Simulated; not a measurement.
Geometry relaxation, with input and output: CuSn (part 1 of 4)

CuSn (disordered cell, 16 atoms in the cell), computed with DFT PBE, scalar-relativistic, plane waves, PAW, no spin polarisation.

It belongs to a series of runs on one base structure; here: atoms packed at random at 1.25 times the crystal's volume.

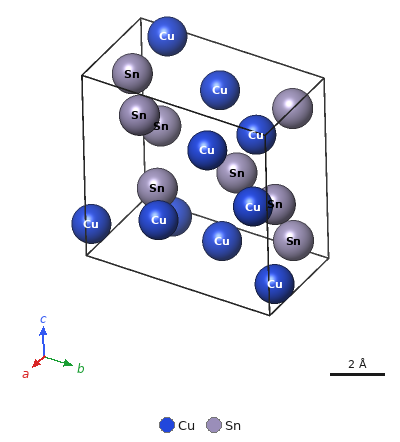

**Figure 1.** The input geometry (spheres-only view of the cell of the calculation, seen slightly off an axis).

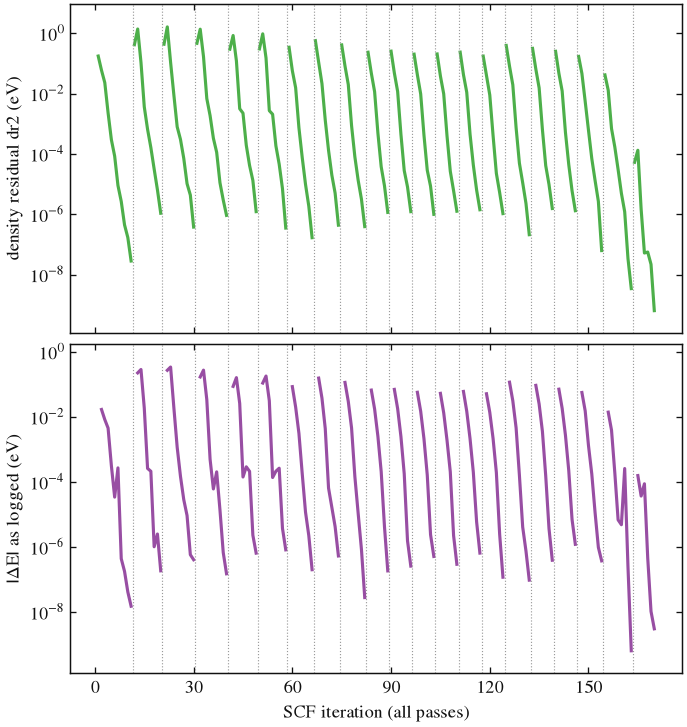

**Figure 2.** Convergence of the self-consistent field: density residual dr2 and size of the energy change against the SCF iteration. The dotted lines part the SCF passes of the relaxation: geometry steps, rejected trials and re-solves on a re-selected basis. The 21 passes take 7 to 11 iterations each, 170 in all.

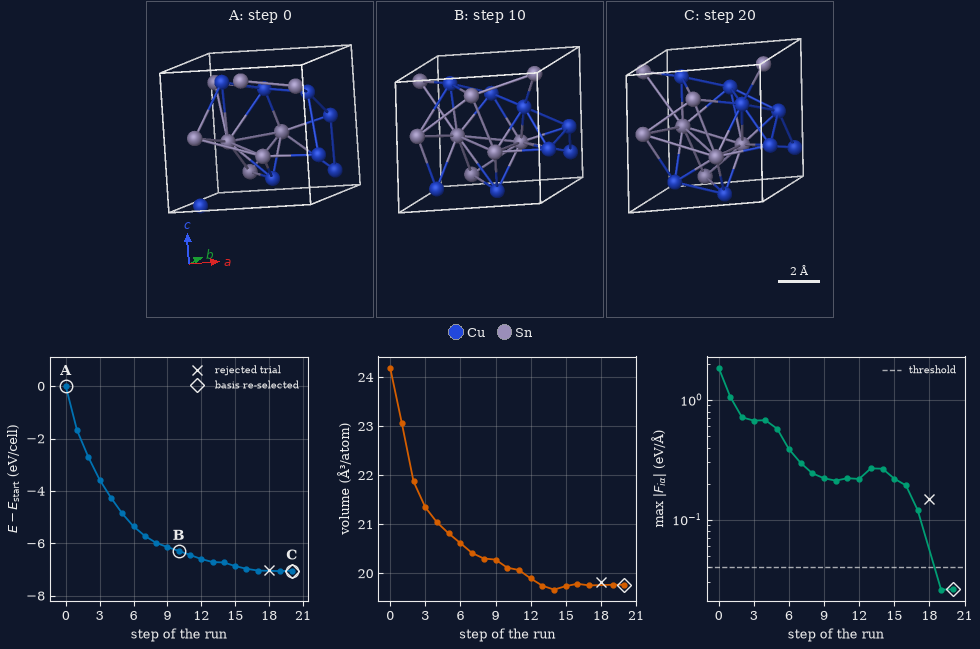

**Figure 3.** Frames of the relaxation (ball-and-stick view of the cell of the calculation, seen slightly off an axis) above the curves, on which the letters mark them (the first geometry is step 0 here and step 1 in the log).

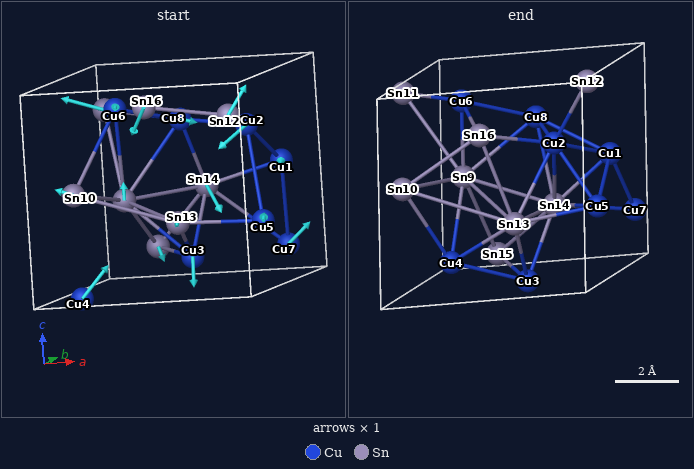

**Figure 4.** Before (left) and after (right) the relaxation, at one scale (ball-and-stick view of the cell of the calculation, seen slightly off an axis). The teal arrows give the displacements (without the part carried along by the change of the cell), at true length. After 19 geometry steps the energy has fallen by 7.059 eV per cell of the calculation. Largest force component: 1.9 eV/Å at the start, 0.026 eV/Å at the end. The pressure goes from −3.53 to −0.03 GPa. The line search rejected the trial step at point 18 (counted from 0) and went back. The largest move relative to the cell is that of Sn11, 1.47 Å. By element the largest moves are Sn 1.47 Å, Cu 1.42 Å. The drawn cell changes as follows: a 7.267 → 6.905 Å (−5.0 %), b 7.517 → 6.615 Å (−12.0 %), c 7.267 → 7.005 Å (−3.6 %), α 100.9° → 93.3°, β 85.6° → 82.4°, γ 85.8° → 87.7°; the volume changes by −18.3 %. Among the contacts that change: Cu3–Sn11 5.142 → 2.996 Å, Cu2–Sn16 4.728 → 2.722 Å, Cu7–Sn16 3.135 → 5.052 Å, Cu4–Sn11 2.859 → 4.738 Å. New bonds form: Cu1–Cu5 (3.75 → 2.66 Å), Cu1–Cu8 (3.55 → 2.68 Å), Cu2–Cu3 (3.45 → 2.53 Å), Cu2–Sn10 (4.18 → 3.12 Å). Bonds break: Cu3–Sn9 (2.86 → 3.94 Å), Cu4–Sn11 (2.86 → 4.74 Å), Cu7–Sn16 (3.14 → 5.05 Å), Cu8–Sn11 (2.71 → 4.46 Å). Among the angles that change: Cu2–Cu8–Sn16 97.1° → 161.8°, Cu8–Cu2–Sn11 116.9° → 59.7°, Sn11–Cu2–Sn12 119.1° → 63.7°. A last SCF at the same geometry on a re-selected plane-wave basis shifts the energy by +20.2 meV per cell of the calculation. (Atoms are counted from 1 in the order of the input.)

The input and output of the run follow.

Input file
```yaml
crystal:
  lattice:
    - [7.255416, 0.287695, 0.294336]
    - [0.287695, 7.477885, -0.706045]
    - [0.294336, -0.706045, 7.226754]
  atoms:
    - { symbol: Cu, position: [0.8658701257, 0.8785245344, 0.522316165] }
    - { symbol: Cu, position: [0.8099548451, 0.6163930855, 0.7286862683] }
    - { symbol: Cu, position: [0.5328955015, 0.5936774377, 0.1296573868] }
    - { symbol: Cu, position: [0.1563275107, 0.1955038657, 0.0125128466] }
    - { symbol: Cu, position: [0.9418742469, 0.382168499, 0.3054202963] }
    - { symbol: Cu, position: [0.2496730855, 0.5087879873, 0.8481838686] }
    - { symbol: Cu, position: [0.8388485325, 0.9779628763, 0.1166319438] }
    - { symbol: Cu, position: [0.4525371439, 0.769830202, 0.7529942537] }
    - { symbol: Sn, position: [0.2384538684, 0.5862593505, 0.4115738188] }
    - { symbol: Sn, position: [0.1625384782, 0.1488828273, 0.501777842] }
    - { symbol: Sn, position: [0.0801883426, 0.849773457, 0.8063005463] }
    - { symbol: Sn, position: [0.8543215947, 0.2627515568, 0.8194209946] }
    - { symbol: Sn, position: [0.5919728235, 0.2640366235, 0.3315697442] }
    - { symbol: Sn, position: [0.5136571231, 0.8848243523, 0.4236998929] }
    - { symbol: Sn, position: [0.2688013546, 0.8985798797, 0.1499733481] }
    - { symbol: Sn, position: [0.5218580236, 0.1187061473, 0.8965491535] }
  symmetry: { detect: false }
basis:
  ecutwfc: 420
kpoints:
  mp_grid: { grid: [2, 2, 2], shift: [0.5, 0.5, 0.5] }
hamiltonian:
  xc: pbe
scf:
  occupations: { method: gaussian, width: 0.1 }
  lower_state_search: "off"
output:
  forces: true
  stress: true
  eigenvalues: true
relax:
  adjacent_minimum: "off"
  f_tol: 0.04
  max_steps: 70
  cell: { stress_tol: 0.3 }
```

Launch command:
```bash
dft run input.yaml --threads 2 --pin off --max-ram 5120MiB --backend cpu --events-out ev --progress --plain --runs-dir out
```

The program's output
```
Engine: dft, aarch64-unknown-linux-gnu
Pseudopotentials: kind: paw
Pseudopotential: Cu, paw, valence charge 19, recommended cutoff 420 eV (normal), Cu.paw
Pseudopotential: Sn, paw, valence charge 14, recommended cutoff 420 eV (normal), Sn.paw
Functional definition: PBE
  parameter kappa = 0.804
  parameter beta = 0.06672455060314922
  exchange = pbe_x(kappa = kappa, mu = beta*pi^2/3)
  correlation = pbe_c(beta = beta)
Crystal: 16 atoms, lattice volume = 387.106 Å³
Basis set: ecut = 420 eV, 7565 PW (Γ), exchange–correlation on 100×108×100 points (8 copies of the dense FFT grid, shifted against one another)
Bands: 159, of which v1, the nominal top of the filled ones, is band 132 counted from 1 (131 counted from 0)
Symmetry: 1 space group operations
k-points: 4 of 8 (time reversal used)
Non-local potential: Cu, projectors of the file, l = 0: 3, l = 1: 2, l = 2: 3, l = 3: 1
Non-local potential: Sn, projectors of the file, l = 0: 2, l = 1: 2, l = 2: 2, l = 3: 2
PAW form: soft (Blöchl's): semilocal exchange-correlation on the pseudo side does not see the compensation charge
PAW one-centre angular grid: Cu, 590 points (default); XC on 64 Gauss nodes
PAW one-centre angular grid: Sn, 590 points (default); XC on 64 Gauss nodes
Initial density: superposition of atomic densities (neutral atoms: chi_scale 0, normalization atom), corrected by the library's trained network
Initial wavefunctions: pseudopotential atomic-orbital guess
Functional: x = pbe(κ = 0.804, μ = 0.2195149727645171), c = pbe(β = 0.06672455060314922)
SCF iter   1: F=—  HF=-101187.386815 eV  |F-HF|=—  |Δ(HF+E_count)|=         —  Δρ=3.40e-3  dr2=1.75e-1  ethr=1.77e-3  ⟨swp⟩=5.5  Hψ=2359  notcnv=0  defer=28
preconditioner: auto → LDOS  [insulator: Δε(μ)=0.207 eV  Ē_g=13.883 eV  σ=0.100 eV  W_gap=0.53  n_scr=102 (ndim 8)  ℏωp=26.7 eV  f_vac=0.035  D(μ)=7.73/eV (n_scr^D=44)  ε∞_Penn≈4.7  β→1.0]
SCF iter   2: F=—  HF=-101187.370006 eV  |F-HF|=—  |Δ(HF+E_count)|=   1.68e-2  Δρ=3.12e-3  dr2=5.91e-2  ethr=6.63e-5  ⟨swp⟩=2.0  Hψ=1172  notcnv=0  defer=68
SCF iter   3: F=—  HF=-101187.361800 eV  |F-HF|=—  |Δ(HF+E_count)|=   8.21e-3  Δρ=2.92e-3  dr2=2.30e-2  ethr=2.24e-5  ⟨swp⟩=2.0  Hψ=1097  notcnv=0  defer=68
SCF iter   4: F=—  HF=-101187.357297 eV  |F-HF|=—  |Δ(HF+E_count)|=   4.50e-3  Δρ=6.93e-4  dr2=2.30e-3  ethr=8.71e-6  ⟨swp⟩=2.0  Hψ=1088  notcnv=0  defer=68
SCF iter   5: F=—  HF=-101187.356981 eV  |F-HF|=—  |Δ(HF+E_count)|=   3.16e-4  Δρ=2.82e-4  dr2=2.96e-4  ethr=8.70e-7  ⟨swp⟩=2.0  Hψ=1053  notcnv=0  defer=68
SCF iter   6: F=—  HF=-101187.356947 eV  |F-HF|=—  |Δ(HF+E_count)|=   3.39e-5  Δρ=1.58e-4  dr2=8.45e-5  ethr=1.12e-7  ⟨swp⟩=2.0  Hψ=1077  notcnv=0  defer=68
SCF iter   7: F=—  HF=-101187.356678 eV  |F-HF|=—  |Δ(HF+E_count)|=   2.69e-4  Δρ=4.25e-5  dr2=9.00e-6  ethr=3.20e-8  ⟨swp⟩=2.0  Hψ=827  notcnv=0  defer=33
SCF iter   8: F=—  HF=-101187.356679 eV  |F-HF|=—  |Δ(HF+E_count)|=   4.34e-7  Δρ=2.81e-5  dr2=2.66e-6  ethr=3.41e-9  ⟨swp⟩=2.0  Hψ=1033  notcnv=0  defer=33
SCF iter   9: F=—  HF=-101187.356679 eV  |F-HF|=—  |Δ(HF+E_count)|=   1.77e-7  Δρ=9.61e-6  dr2=4.45e-7  ethr=1.01e-9  ⟨swp⟩=2.0  Hψ=777  notcnv=0  defer=33
SCF iter  10: F=—  HF=-101187.356679 eV  |F-HF|=—  |Δ(HF+E_count)|=   4.13e-8  Δρ=7.17e-6  dr2=1.69e-7  ethr=3.79e-11  ⟨swp⟩=12.0  Hψ=2929  notcnv=0
SCF iter  11: F=-101187.356679 eV  HF=-101187.356679 eV  |F-HF|=1.51e-8  |Δ(HF+E_count)|=   1.50e-8  Δρ=2.48e-6  dr2=2.82e-8  ethr=3.79e-11  ⟨swp⟩=4.0  Hψ=1906  notcnv=0
SCF 1 converged in 11 iterations: F = -101187.356679 eV  dr2 = 2.82e-8
  greatest PAW one-centre occupation: 1.000 electrons in one spin orbital (limit 2), on the Cu atom at site 6 (counted from 0), in its partial waves of l = 0
relax step   1: F+E_penalty+E_count = -101187.35667864 eV  Δ(F+E_penalty+E_count) = +0.000e0 eV  max|allowed force component| = 1.864e0 eV/Å  Δτ_max = 0.0000 Å  P = -3.530 GPa  Ω = 387.106 Å³  (11 SCF iters, dr2 threshold 1.00e-7 eV, accepted)
Crystal: 16 atoms, lattice volume = 369.000 Å³
Basis set: ecut = 420 eV, 7201 PW (Γ), exchange–correlation on 100×108×100 points (8 copies of the dense FFT grid, shifted against one another)
Initial density: handed on by an earlier stage of this run
Initial wavefunctions: those handed on with the density
iter 1 solved again at ethr=1.55e-4 eV; its pass at ethr=3.10e-3 eV (dr2=4.09e-1 eV) is discarded
SCF iter   1: F=—  HF=-101189.122058 eV  |F-HF|=—  |Δ(HF+E_count)|=         —  Δρ=1.30e-2  dr2=4.16e-1  ethr=1.55e-4  ⟨swp⟩=2.8  Hψ=2785  notcnv=0
preconditioner: auto → LDOS  [metal: Δε(μ)=0.086 eV  Ē_g=14.022 eV  σ=0.100 eV  W_gap=0.44  n_scr=98 (ndim 8)  ℏωp=27.3 eV  f_vac=0.025  D(μ)=6.86/eV (n_scr^D=34)  β→1.0]
SCF iter   2: F=—  HF=-101189.346360 eV  |F-HF|=—  |Δ(HF+E_count)|=   2.24e-1  Δρ=2.53e-2  dr2=1.38e0  ethr=1.55e-4  ⟨swp⟩=2.2  Hψ=1269  notcnv=0  recentre
SCF iter   3: F=—  HF=-101189.061076 eV  |F-HF|=—  |Δ(HF+E_count)|=   2.85e-1  Δρ=6.72e-3  dr2=1.07e-1  ethr=1.55e-4  ⟨swp⟩=2.0  Hψ=1286  notcnv=0  defer=74
SCF iter   4: F=—  HF=-101189.042516 eV  |F-HF|=—  |Δ(HF+E_count)|=   1.86e-2  Δρ=1.14e-3  dr2=3.63e-3  ethr=4.07e-5  ⟨swp⟩=2.0  Hψ=752  notcnv=0  defer=74
SCF iter   5: F=—  HF=-101189.042257 eV  |F-HF|=—  |Δ(HF+E_count)|=   2.59e-4  Δρ=5.15e-4  dr2=6.54e-4  ethr=1.37e-6  ⟨swp⟩=2.0  Hψ=1019  notcnv=0  defer=74
SCF iter   6: F=—  HF=-101189.042046 eV  |F-HF|=—  |Δ(HF+E_count)|=   2.11e-4  Δρ=2.46e-4  dr2=1.62e-4  ethr=2.48e-7  ⟨swp⟩=2.0  Hψ=1023  notcnv=0  defer=74
SCF iter   7: F=—  HF=-101189.042047 eV  |F-HF|=—  |Δ(HF+E_count)|=   1.01e-6  Δρ=1.07e-4  dr2=3.16e-5  ethr=6.12e-8  ⟨swp⟩=2.0  Hψ=1075  notcnv=0  defer=74
SCF iter   8: F=—  HF=-101189.042045 eV  |F-HF|=—  |Δ(HF+E_count)|=   2.49e-6  Δρ=4.09e-5  dr2=6.44e-6  ethr=1.20e-8  ⟨swp⟩=2.0  Hψ=976  notcnv=0  defer=74
SCF iter   9: F=-101189.042044 eV  HF=-101189.042044 eV  |F-HF|=7.52e-7  |Δ(HF+E_count)|=   1.84e-7  Δρ=1.70e-5  dr2=1.08e-6  ethr=6.06e-10  ⟨swp⟩=9.5  Hψ=3073  notcnv=0
SCF 2 converged in 9 iterations: F = -101189.042044 eV  dr2 = 1.08e-6
relax step   2: F+E_penalty+E_count = -101189.04204360 eV  Δ(F+E_penalty+E_count) = -1.685e0 eV  max|allowed force component| = 1.058e0 eV/Å  Δτ_max = 0.1949 Å  P = -2.770 GPa  Ω = 369.000 Å³  energy of the carried Pulay correction = +5.714e-3 eV  (9 SCF iters, dr2 threshold 1.60e-6 eV, accepted)
[... from here on the SCF iterations and repeated set-up lines of each step are left out, up to the last step ...]
SCF 3 converged in 10 iterations: F = -101190.063764 eV  dr2 = 3.75e-7
relax step   3: F+E_penalty+E_count = -101190.06376401 eV  Δ(F+E_penalty+E_count) = -1.022e0 eV  max|allowed force component| = 7.146e-1 eV/Å  Δτ_max = 0.1951 Å  P = -0.743 GPa  Ω = 349.967 Å³  energy of the carried Pulay correction = +1.202e-2 eV  (10 SCF iters, dr2 threshold 1.60e-6 eV, accepted)
SCF 4 converged in 10 iterations: F = -101190.928963 eV  dr2 = 9.16e-7
relax step   4: F+E_penalty+E_count = -101190.92896314 eV  Δ(F+E_penalty+E_count) = -8.652e-1 eV  max|allowed force component| = 6.726e-1 eV/Å  Δτ_max = 0.2000 Å  P = -0.224 GPa  Ω = 341.585 Å³  energy of the carried Pulay correction = +1.491e-2 eV  (10 SCF iters, dr2 threshold 1.60e-6 eV, accepted)
SCF 5 converged in 9 iterations: F = -101191.613134 eV  dr2 = 1.22e-6
relax step   5: F+E_penalty+E_count = -101191.61313353 eV  Δ(F+E_penalty+E_count) = -6.842e-1 eV  max|allowed force component| = 6.762e-1 eV/Å  Δτ_max = 0.1949 Å  P = -0.132 GPa  Ω = 336.647 Å³  energy of the carried Pulay correction = +1.664e-2 eV  (9 SCF iters, dr2 threshold 1.60e-6 eV, accepted)
SCF 6 converged in 9 iterations: F = -101192.216585 eV  dr2 = 3.48e-7
relax step   6: F+E_penalty+E_count = -101192.21658504 eV  Δ(F+E_penalty+E_count) = -6.035e-1 eV  max|allowed force component| = 5.740e-1 eV/Å  Δτ_max = 0.1954 Å  P = -0.182 GPa  Ω = 333.039 Å³  energy of the carried Pulay correction = +1.792e-2 eV  (9 SCF iters, dr2 threshold 1.60e-6 eV, accepted)
SCF 7 converged in 8 iterations: F = -101192.709279 eV  dr2 = 1.67e-7
relax step   7: F+E_penalty+E_count = -101192.70927912 eV  Δ(F+E_penalty+E_count) = -4.927e-1 eV  max|allowed force component| = 3.882e-1 eV/Å  Δτ_max = 0.1955 Å  P = -0.112 GPa  Ω = 329.871 Å³  energy of the carried Pulay correction = +1.905e-2 eV  (8 SCF iters, dr2 threshold 1.60e-6 eV, accepted)
SCF 8 converged in 8 iterations: F = -101193.071173 eV  dr2 = 4.34e-7
relax step   8: F+E_penalty+E_count = -101193.07117345 eV  Δ(F+E_penalty+E_count) = -3.619e-1 eV  max|allowed force component| = 2.980e-1 eV/Å  Δτ_max = 0.2000 Å  P = +0.145 GPa  Ω = 326.638 Å³  energy of the carried Pulay correction = +2.022e-2 eV  (8 SCF iters, dr2 threshold 1.60e-6 eV, accepted)
SCF 9 converged in 8 iterations: F = -101193.336818 eV  dr2 = 3.89e-7
relax step   9: F+E_penalty+E_count = -101193.33681819 eV  Δ(F+E_penalty+E_count) = -2.656e-1 eV  max|allowed force component| = 2.435e-1 eV/Å  Δτ_max = 0.1961 Å  P = +0.146 GPa  Ω = 324.850 Å³  energy of the carried Pulay correction = +2.087e-2 eV  (8 SCF iters, dr2 threshold 1.60e-6 eV, accepted)
SCF 10 converged in 7 iterations: F = -101193.498436 eV  dr2 = 1.15e-6
```

Timing: the PBE cell relaxation behind this (16 atoms in its input) needed 17 min of wall time on 2 threads of Arm Neoverse N1, with a peak memory of 1 GiB. The host was shared, so the time is rough. The program was a development build.
